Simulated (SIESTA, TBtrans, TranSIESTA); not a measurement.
# Transport through Sn chain with one Pt atom in line (relaxed at zero bias, lead layers held), part 4 of 5

How does Sn chain with one Pt atom in line (relaxed at zero bias, lead layers held) carry current as the voltage rises? The current runs along the third cell vector; the first and last atoms are layers of the leads.

SIESTA 5.4.2, TranSIESTA 5.4.2 and TBtrans 5.4.2; PBE, numerical atomic orbitals (DZP), PseudoDojo norm-conserving files converted to PSML; Green functions with half-infinite leads (the session's first sound run).

So far, transmission at the Fermi level: step 5 (T(E) at 0 V, case first run) 2.15; step 7 (bias 0.3 V) 2.15; step 9 (bias 0.6 V) 2.13.

## Step 10: The open system under bias, case first run, bias 0.9 V

This step: PBE, numerical atomic orbitals (DZP), PseudoDojo norm-conserving files converted to PSML; open system by non-equilibrium Green functions (TranSIESTA 5.4.2).

The bias moves on to 0.9 V from the last converged density.

File DEV.fdf:

```
SystemLabel DEV
NumberOfAtoms 11
NumberOfSpecies 2
%block ChemicalSpeciesLabel
  1 50 Sn
  2 78 Pt
%endblock ChemicalSpeciesLabel
LatticeConstant 1.0 Ang
%block LatticeVectors
  9.000000 0.000000 0.000000
  0.000000 9.000000 0.000000
  0.000000 0.000000 29.842400
%endblock LatticeVectors
AtomicCoordinatesFormat Ang
%block AtomicCoordinatesAndAtomicSpecies
  4.500000 4.500000 1.375000 1
  4.500000 4.500000 4.125000 1
  4.500000 4.500000 6.875000 1
  4.500000 4.500000 9.658885 1
  4.500000 4.500000 12.412660 1
  4.500000 4.500000 14.921199 2
  4.500000 4.500000 17.429739 1
  4.500000 4.500000 20.183516 1
  4.500000 4.500000 22.967400 1
  4.500000 4.500000 25.717400 1
  4.500000 4.500000 28.467400 1
%endblock AtomicCoordinatesAndAtomicSpecies
XC.Functional GGA
XC.Authors PBE
PAO.BasisSize DZP
PAO.EnergyShift 0.01 Ry
PAO.SplitNorm 0.15
Mesh.Cutoff 300 Ry
ElectronicTemperature 300 K
Spin non-polarized
MaxSCFIterations 120
SCF.MustConverge true
SCF.DM.Tolerance 0.002
SCF.H.Tolerance 0.03 eV
TS.SCF.DM.Tolerance 0.0001
TS.SCF.H.Tolerance 3.675e-04 Ry
SCF.Mixer.Method Pulay
SCF.Mixer.Weight 0.1
SCF.Mixer.History 4
WriteMullikenPop 1
%block kgrid.MonkhorstPack
  1 0 0 0.0
  0 1 0 0.0
  0 0 6 0.0
%endblock kgrid.MonkhorstPack
%block TS.Elecs
  Left
  Right
%endblock TS.Elecs
%block TS.Elec.Left
  HS ELEC.TSHS
  DM-init bulk
  chemical-potential Left
  semi-inf-direction -A3
  electrode-position 1
  bulk true
  Eta 0.0001 eV
  Out-of-core true
  tbt.Out-of-core false
%endblock TS.Elec.Left
%block TS.Elec.Right
  HS ELEC.TSHS
  DM-init bulk
  chemical-potential Right
  semi-inf-direction +A3
  electrode-position end -1
  bulk true
  Eta 0.0001 eV
  Out-of-core true
  tbt.Out-of-core false
%endblock TS.Elec.Right
%block TS.ChemPots
  Left
  Right
%endblock TS.ChemPots
%block TS.ChemPot.Left
  mu V/2
  contour.eq
    begin
      C-Left
      T-Left
    end
%endblock TS.ChemPot.Left
%block TS.Contour.C-Left
  part circle
  from -120.0 eV + V/2 to -10 kT + V/2
  points 40
  method g-legendre
%endblock TS.Contour.C-Left
%block TS.Contour.T-Left
  part tail
  from prev to inf
  points 10
  method g-fermi
%endblock TS.Contour.T-Left
%block TS.ChemPot.Right
  mu -V/2
  contour.eq
    begin
      C-Right
      T-Right
    end
%endblock TS.ChemPot.Right
%block TS.Contour.C-Right
  part circle
  from -120.0 eV - V/2 to -10 kT - V/2
  points 40
  method g-legendre
%endblock TS.Contour.C-Right
%block TS.Contour.T-Right
  part tail
  from prev to inf
  points 10
  method g-fermi
%endblock TS.Contour.T-Right
TS.Elecs.Neglect.Principal true
TS.Contours.Eq.Pole 2.5 eV
%block TS.Contours.nEq
  neq
%endblock TS.Contours.nEq
%block TS.Contour.nEq.neq
  part line
  from -|V|/2 - 5 kT to |V|/2 + 5 kT
  delta 0.02 eV
  method mid-rule
%endblock TS.Contour.nEq.neq
SaveElectrostaticPotential true
DM.UseSaveDM true
SolutionMethod transiesta
TS.Voltage 0.9 eV
TS.SCF.dQ.Converge false
TS.Contours.nEq.Eta 0.005 eV
```

Command:

```sh
$ OMP_NUM_THREADS=1 mpirun -n 4 siesta DEV.fdf > main.scf0.9.out
```

Log:

```text
[...]
initatomlists: Number of atoms, orbitals, and projectors:     11   199   212
siesta: k-grid: Number of k-points = 4
ts: Voltage                                         =    0.9000 Volts
Attempting to read DM, EDM from TSDE file... Succeeded...
InitMesh: MESH = 96 x 96 x 320 = 2949120
[...]
iscf     Eharris(eV)        E_KS(eV)     FreeEng(eV)     dDmax    Ef(eV) dHmax(eV)
[...]
ts-scf:   25   -28991.324377   -28991.318647   -28991.318647  0.000225 -4.133352  0.006523
ts-q:    73.035    40.954     0.880    40.954     1.054 -0.760E-01
[...]
ts-q:    73.036    40.954     0.880    40.954     1.054 -0.758E-01
ts-scf:   28   -28991.313448   -28991.315634   -28991.315634  0.000066 -4.133352  0.003554
[...]
SCF Convergence by DM+H criterion
max |DM_out - DM_in|         :     0.0000655571
max |H_out - H_in|      (eV) :     0.0035536553
     Q(TS) - Q(dev)          :    -0.0758108946
SCF cycle converged after 28 iterations
Total charge                  [Q]  :    157.92419
Excess charge                [dQ]  : -7.58109E-02
siesta:         Total =  -24967.696955
siesta:         Fermi =      -4.133352
dhscf: Vacuum level (max, mean) =    0.459655   -0.056689 eV
Job completed
```

Run time: 25 s. Hardware: 4 MPI ranks of Arm Neoverse V2, shared host; peak memory 1.2 GiB.

The potential energy less that at 0 V, bias 0.9 V oscillates, so the rows of the table below give means over windows of 2 Å about each position, cut where the curve ends. Its maxima inside the range that stand out by 2 % of the span (Å: eV): 7.2: 0.419, 11.8: 0.178, 15.9: -0.189, 19.5: -0.340, 25.6: -0.382. Its minima: 5.3: 0.284, 9.6: -0.342, 15.0: -0.275, 18.5: -0.374, 22.5: -0.464.

Electrostatic, mean over the points within 1.5 Å of the atoms' projections. The potential energy less that at 0 V, bias 0.9 V by z; means over each step:

```csv
z (Å),"potential energy less that at 0 V, bias 0.9 V (eV)"
0,0.435
2,0.384
4,0.313
6,0.322
8,0.145
10,-0.230
12,0.126
14,-0.107
16,-0.221
18,-0.344
20,-0.355
22,-0.433
24,-0.408
26,-0.385
28,-0.409
```

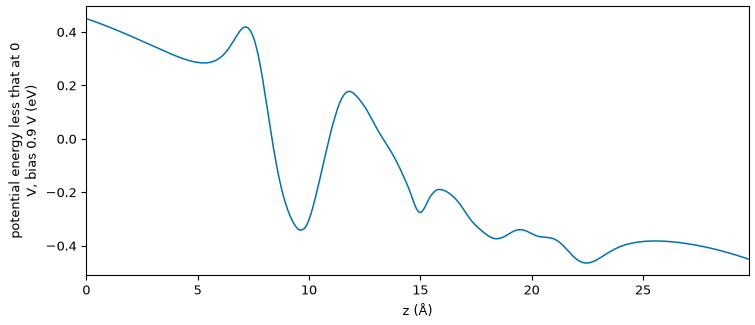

Potential energy less that at 0 V, bias 0.9 V against z.

The open region is not held to a fixed charge; it ends 0.076 electron under neutrality, which can shift levels. Over a third of the bias falls in the electrode layers or within 2 Å of them; a longer scattering region was not tried.

## Step 11: Transmission and current under bias, case first run, bias 0.9 V

This step: PBE, numerical atomic orbitals (DZP), PseudoDojo norm-conserving files converted to PSML; open system by non-equilibrium Green functions (TBtrans 5.4.2).

File TBT.fdf:

```
TS.Voltage 0.9 eV
%block TBT.k
  1 0 0 0.0
  0 1 0 0.0
  0 0 1 0.0
%endblock TBT.k
%block TBT.Contour.line
  from -2.0125 eV to 2.0125 eV
  delta 0.025 eV
  method mid-rule
%endblock TBT.Contour.line
TBT.T.Bulk true
TBT.DOS.Gf true
TBT.T.Eig 3
TBT.Elecs.Eta 0.0001 eV
TBT.DOS.A true
TBT.Current.Orb true
%include DEV.fdf
```

Command:

```sh
$ OMP_NUM_THREADS=1 mpirun -n 4 tbtrans TBT.fdf > main.tbt0.9.out
```

Log:

```text
[set-up: chosen lines alone; mixer, timer, moment and ruler lines and repeats of a warning are left out throughout]
                           *  WELCOME TO TBtrans  *
reinit: Reading from file TBT.fdf
reinit: System Label: DEV
tbt: Number of transport k-points = 1
tbt: Electronic temperature (reference)             =  300.0000 K
tbt: Voltage                                        =    0.9000 Volts
tbt:           >> Electrodes <<
tbt: >> Left
tbt:   Chemical shift                               =    0.450000 eV
tbt:   Electronic temperature                       =  300.000000 K
[...]
tbt:   Chemical shift                               =   -0.450000 eV
tbt:   Electronic temperature                       =  300.000000 K
tbt:   Electrode self-energy imaginary Eta          =  0.1000E-03 eV
ts:              >> TBtrans contour <<
 Left principal cell is perfect!
 Right principal cell is perfect!
Region (5): [A]-device
  [ 4 -- 8 ]
  [ 1 -- 3 ]
  [ 4 -- 5 ]
  [ 9 -- 11 ]
  [ 7 -- 8 ]
Region (3): [TRI] device region
tbt: [memory] sum of electrode and sparse: 859.832 kB
tbt: Estimated file size of DEV.TBT.nc: 4.458 MB
[...]
Currents (ensure entire Fermi function window):
Left -> Right, V [V] / I [A]: 0.900000     V / 0.532326E-04 A
Left -> Right, V [V] / P [W]: 0.900000     V / -.215243E-04 W
```

Run time: 1.4 s. Hardware: 4 MPI ranks; peak memory 0.2 GiB.

One spin; bias 0.9 V. Table of transmission by energy, zero at the mean Fermi level:

```csv
energy (eV),transmission
-2.000,0.979
-1.500,0.996
-1.000,0.358
-0.500,0.581
0.000,1.64
0.500,1.85
1.000,2.19
1.500,2.38
2.000,2.29
```

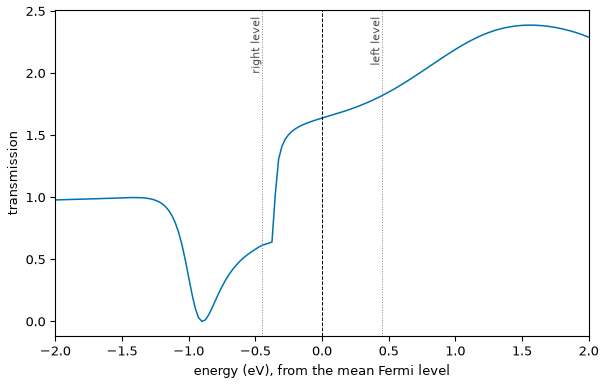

Transmission against energy.

The current is 106 μA for both spins, so I/V is 1.53 G0. TBtrans prints one spin, half of that.

## Step 12: Transmission and current under bias, case first run, bias 1.2 V

The self-consistent run for this step, of the same form as before, is left out; it ended after 25 cycles with 0.11 electron out of balance. Its potential overshoots the leads' levels.

Edit TBT.fdf of step 11 so:

```diff
@@ -1,2 +1,2 @@
-TS.Voltage 0.9 eV
+TS.Voltage 1.2 eV
 %block TBT.k
```

Command:

```sh
$ OMP_NUM_THREADS=1 mpirun -n 4 tbtrans TBT.fdf > main.tbt1.2.out
```

Log:

```text
[set-up: chosen lines alone; mixer, timer, moment and ruler lines and repeats of a warning are left out throughout]
                           *  WELCOME TO TBtrans  *
reinit: Reading from file TBT.fdf
reinit: System Label: DEV
tbt: Number of transport k-points = 1
tbt: Electronic temperature (reference)             =  300.0000 K
tbt: Voltage                                        =    1.2000 Volts
tbt:           >> Electrodes <<
tbt: >> Left
tbt:   Chemical shift                               =    0.600000 eV
tbt:   Electronic temperature                       =  300.000000 K
[...]
tbt:   Chemical shift                               =   -0.600000 eV
tbt:   Electronic temperature                       =  300.000000 K
tbt:   Electrode self-energy imaginary Eta          =  0.1000E-03 eV
ts:              >> TBtrans contour <<
 Left principal cell is perfect!
 Right principal cell is perfect!
Region (5): [A]-device
  [ 4 -- 8 ]
  [ 1 -- 3 ]
  [ 4 -- 5 ]
  [ 9 -- 11 ]
  [ 7 -- 8 ]
Region (3): [TRI] device region
tbt: [memory] sum of electrode and sparse: 859.832 kB
tbt: Estimated file size of DEV.TBT.nc: 4.458 MB
[...]
Currents (ensure entire Fermi function window):
Left -> Right, V [V] / I [A]:  1.20000     V / 0.556875E-04 A
Left -> Right, V [V] / P [W]:  1.20000     V / -.263208E-04 W
```

The job ended after 1.4 s (4 MPI ranks; peak memory 0.2 GiB).

One spin; bias 1.2 V. The transmission by energy, zero at the mean Fermi level:

```csv
energy (eV),transmission
-2.000,0.925
-1.800,0.971
-1.600,0.991
-1.400,0.986
-1.200,0.672
-1.000,0.0350
-0.800,0.421
-0.600,0.589
-0.400,0.657
-0.200,0.821
0.000,1.28
0.200,1.47
0.400,1.68
0.600,1.93
0.800,2.19
1.000,2.41
1.200,2.51
1.275,2.52
1.400,2.51
1.600,2.43
1.800,2.30
2.000,2.14
```

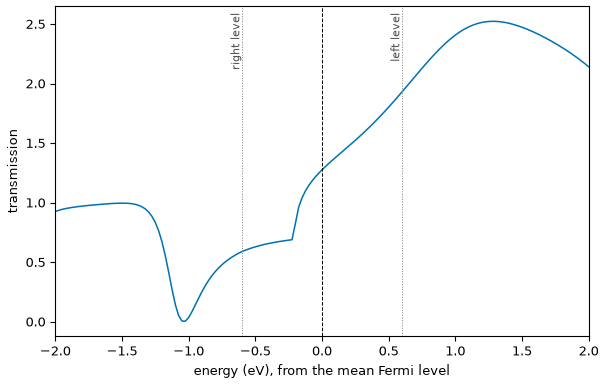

Transmission, plotted against energy.

The current is 111 μA for both spins, so I/V is 1.20 G0. TBtrans prints one spin, half of that. It rests on the potential of the step before, which overshoots the leads' levels, so it shares that doubt.

## Step 13: The I-V curve, case first run

This step: PBE, numerical atomic orbitals (DZP), PseudoDojo norm-conserving files converted to PSML; open system by non-equilibrium Green functions (SIESTA post-processed).

The currents of all voltages are gathered, beside the estimate that a fixed zero-bias T(E) would give.

Table of current through one cell, both spins by bias:

```csv
bias (V),self-consistent (μA),from the zero-bias transmission (μA)
0.000,0,0
0.300,49.6,49.7
0.600,97.9,97.4
0.900,106,141
1.200,111,177
```

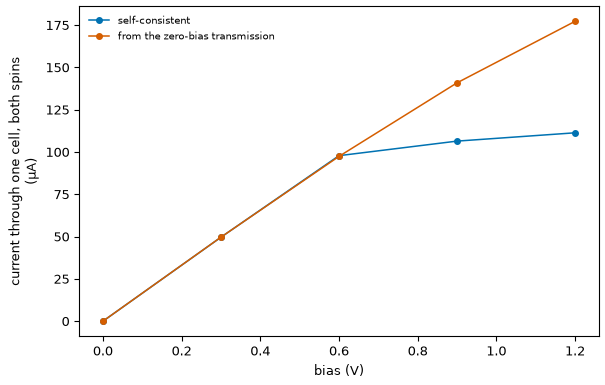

Current through one cell, both spins against bias.

## Step 14: Self-consistent junction under bias, case bias reversed, bias -0.3 V

This step: PBE, numerical atomic orbitals (DZP), PseudoDojo norm-conserving files converted to PSML; open system by non-equilibrium Green functions (TranSIESTA 5.4.2).

The bias is reversed, starting again from a zero-bias density: -0.3 V.

Edit DEV.fdf of step 10 so:

```diff
@@ -134,3 +134,3 @@
 SolutionMethod transiesta
-TS.Voltage 0.9 eV
+TS.Voltage -0.3 eV
 TS.SCF.dQ.Converge false
```

Command:

```sh
$ OMP_NUM_THREADS=1 mpirun -n 4 siesta DEV.fdf > reverse.scf-0.3.out
```

Log:

```text
[...]
initatomlists: Number of atoms, orbitals, and projectors:     11   199   212
siesta: k-grid: Number of k-points = 4
ts: Voltage                                         =   -0.3000 Volts
Attempting to read DM, EDM from TSDE file... Succeeded...
InitMesh: MESH = 96 x 96 x 320 = 2949120
[...]
iscf     Eharris(eV)        E_KS(eV)     FreeEng(eV)     dDmax    Ef(eV) dHmax(eV)
[...]
ts-scf:   11   -28991.751350   -28991.753424   -28991.753424  0.000162 -4.133352  0.006253
ts-q:    72.937    40.954     1.066    40.954     1.031 -0.120E-01
[...]
ts-q:    72.936    40.954     1.066    40.954     1.031 -0.125E-01
ts-scf:   14   -28991.752431   -28991.752924   -28991.752924  0.000066 -4.133352  0.003039
[...]
SCF Convergence by DM+H criterion
max |DM_out - DM_in|         :     0.0000659175
max |H_out - H_in|      (eV) :     0.0030387141
     Q(TS) - Q(dev)          :    -0.0124930026
SCF cycle converged after 14 iterations
Total charge                  [Q]  :    157.98751
Excess charge                [dQ]  : -1.24930E-02
siesta:         Total =  -24968.134245
siesta:         Fermi =      -4.133352
dhscf: Vacuum level (max, mean) =    0.289793    0.037872 eV
Job completed
```

The job ended after 15 s (4 MPI ranks; peak memory 1 GiB).

The potential energy less that at 0 V, bias -0.3 V oscillates, so the rows of the table below give means over windows of 2 Å about each position, cut where the curve ends. Its maxima inside the range that stand out by 2 % of the span (Å: eV): 4.8: -0.129, 10.1: -0.0724, 18.3: 0.0954, 22.6: 0.150. Its minima: 7.3: -0.153, 11.5: -0.106, 19.9: 0.0536, 24.8: 0.126.

Electrostatic, mean over the points within 1.5 Å of the atoms' projections. The potential energy less that at 0 V, bias -0.3 V by z; means over each step:

```csv
z (Å),"potential energy less that at 0 V, bias -0.3 V (eV)"
0,-0.147
2,-0.139
4,-0.131
6,-0.136
8,-0.129
10,-0.0803
12,-0.0891
14,-0.0295
16,0.0120
18,0.0802
20,0.0617
22,0.123
24,0.131
26,0.130
28,0.140
```

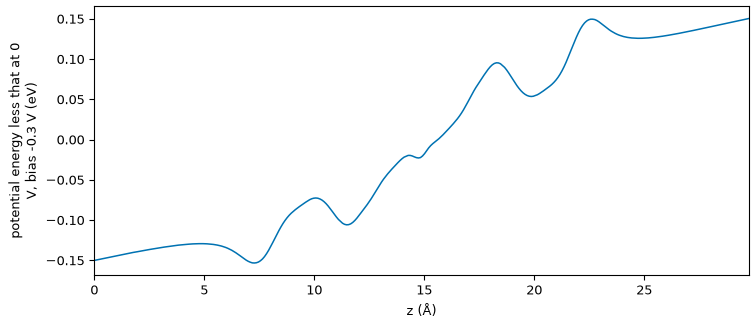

Potential energy less that at 0 V, bias -0.3 V, plotted against z.

The open region is not held to a fixed charge; it ends 0.013 electron under neutrality, which is small. Over a third of the bias falls in the electrode layers or within 2 Å of them; a longer scattering region was not tried.

## Step 15: Transmission and current under bias, case bias reversed, bias -0.3 V

This step: PBE, numerical atomic orbitals (DZP), PseudoDojo norm-conserving files converted to PSML; open system by non-equilibrium Green functions (TBtrans 5.4.2).

Edit TBT.fdf of step 12 so:

```diff
@@ -1,2 +1,2 @@
-TS.Voltage 1.2 eV
+TS.Voltage -0.3 eV
 %block TBT.k
```

Command:

```sh
$ OMP_NUM_THREADS=1 mpirun -n 4 tbtrans TBT.fdf > reverse.tbt-0.3.out
```

Log:

```text
[set-up: chosen lines alone; mixer, timer, moment and ruler lines and repeats of a warning are left out throughout]
                           *  WELCOME TO TBtrans  *
reinit: Reading from file TBT.fdf
reinit: System Label: DEV
tbt: Number of transport k-points = 1
tbt: Electronic temperature (reference)             =  300.0000 K
tbt: Voltage                                        =   -0.3000 Volts
tbt:           >> Electrodes <<
tbt: >> Left
tbt:   Chemical shift                               =   -0.150000 eV
tbt:   Electronic temperature                       =  300.000000 K
[...]
tbt:   Chemical shift                               =    0.150000 eV
tbt:   Electronic temperature                       =  300.000000 K
tbt:   Electrode self-energy imaginary Eta          =  0.1000E-03 eV
ts:              >> TBtrans contour <<
 Left principal cell is perfect!
 Right principal cell is perfect!
Region (5): [A]-device
  [ 4 -- 8 ]
  [ 1 -- 3 ]
  [ 4 -- 5 ]
  [ 9 -- 11 ]
  [ 7 -- 8 ]
Region (3): [TRI] device region
tbt: [memory] sum of electrode and sparse: 859.832 kB
tbt: Estimated file size of DEV.TBT.nc: 4.458 MB
[...]
Currents (ensure entire Fermi function window):
Left -> Right, V [V] / I [A]: -.300000     V / -.248244E-04 A
Left -> Right, V [V] / P [W]: -.300000     V / -.376558E-05 W
```

Elapsed: 1.4 s, on 4 MPI ranks; peak memory 0.21 GiB.

One spin; bias -0.3 V. Table of transmission by energy, zero at the mean Fermi level:

```csv
energy (eV),transmission
-2.000,0.988
-1.500,0.993
-1.000,0.931
-0.500,1.20
0.000,2.15
0.500,2.12
1.000,2.07
1.500,2.13
2.000,2.21
```

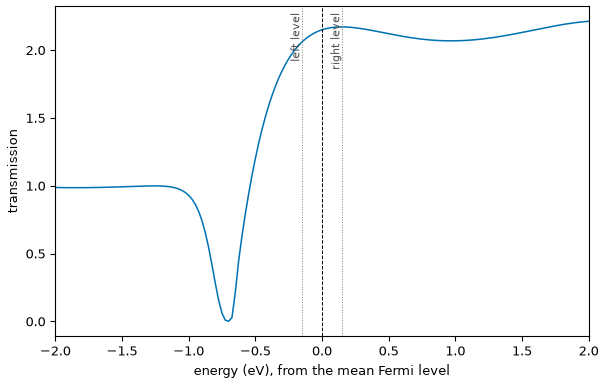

Transmission, plotted against energy.

The current is -49.6 μA for both spins, so I/V is 2.14 G0. TBtrans prints one spin, half of that. By hand: Landauer's sum over the window from -0.15 to 0.15 eV: T at five even points is 2.06, 2.12, 2.15, 2.17, 2.17, Simpson's rule gives a mean of 2.14, and I ≈ 77.48 µS × 2.14 × -0.3 V = -49.7 μA, with sharp Fermi edges.

## Step 16: Transmission and current under bias, case bias reversed, bias -0.6 V

The self-consistent run for this step, of the same form as before, is left out; it ended after 16 cycles with 0.020 electron out of balance.

Edit TBT.fdf of step 15 so:

```diff
@@ -1,2 +1,2 @@
-TS.Voltage -0.3 eV
+TS.Voltage -0.6 eV
 %block TBT.k
```

Command:

```sh
$ OMP_NUM_THREADS=1 mpirun -n 4 tbtrans TBT.fdf > reverse.tbt-0.6.out
```

Log:

```text
[set-up: chosen lines alone; mixer, timer, moment and ruler lines and repeats of a warning are left out throughout]
                           *  WELCOME TO TBtrans  *
reinit: Reading from file TBT.fdf
reinit: System Label: DEV
tbt: Number of transport k-points = 1
tbt: Electronic temperature (reference)             =  300.0000 K
tbt: Voltage                                        =   -0.6000 Volts
tbt:           >> Electrodes <<
tbt: >> Left
tbt:   Chemical shift                               =   -0.300000 eV
tbt:   Electronic temperature                       =  300.000000 K
[...]
tbt:   Chemical shift                               =    0.300000 eV
tbt:   Electronic temperature                       =  300.000000 K
tbt:   Electrode self-energy imaginary Eta          =  0.1000E-03 eV
ts:              >> TBtrans contour <<
 Left principal cell is perfect!
 Right principal cell is perfect!
Region (5): [A]-device
  [ 4 -- 8 ]
  [ 1 -- 3 ]
  [ 4 -- 5 ]
  [ 9 -- 11 ]
  [ 7 -- 8 ]
Region (3): [TRI] device region
tbt: [memory] sum of electrode and sparse: 859.832 kB
tbt: Estimated file size of DEV.TBT.nc: 4.458 MB
[...]
Currents (ensure entire Fermi function window):
Left -> Right, V [V] / I [A]: -.600000     V / -.489284E-04 A
Left -> Right, V [V] / P [W]: -.600000     V / -.147516E-04 W
```

The job ended after 1.4 s (4 MPI ranks; peak memory 0.21 GiB).

One spin; bias -0.6 V. Transmission against energy, zero at the mean Fermi level:

```csv
energy (eV),transmission
-2.0000,0.990
-1.7500,0.989
-1.5000,0.995
-1.2500,0.998
-1.0000,0.843
-0.7500,0.0122
-0.5000,1.16
-0.2500,2.06
0.0000,2.13
0.2500,2.11
0.5000,2.07
0.7500,2.05
1.0000,2.07
1.2500,2.11
1.5000,2.17
1.7500,2.22
2.0000,2.24
```

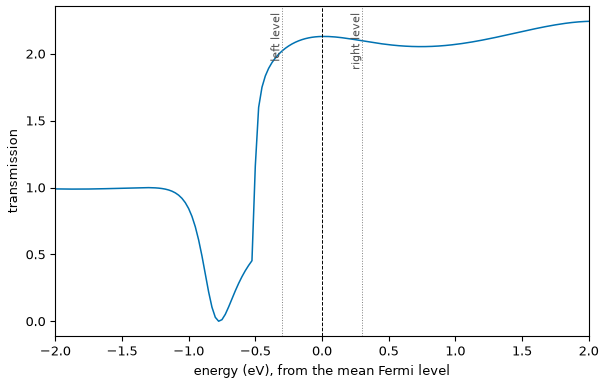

Transmission, plotted against energy.

The current is -97.9 μA for both spins, so I/V is 2.10 G0. TBtrans prints one spin, half of that.

[end of part 4 of 5]

[Logs are printed without paths, hosts, clocks, repeated set-up lines and the standing remarks that a program may print on its own settings, such as how far it seeks lower states.]

[Hosts, paths, dates, database ids (printed as entryN), source tags and the programs' standing remarks are cut or masked in the printed files.]

[The hand estimate by Mott's formula is printed only where it lies within 25 % of the full integral.]
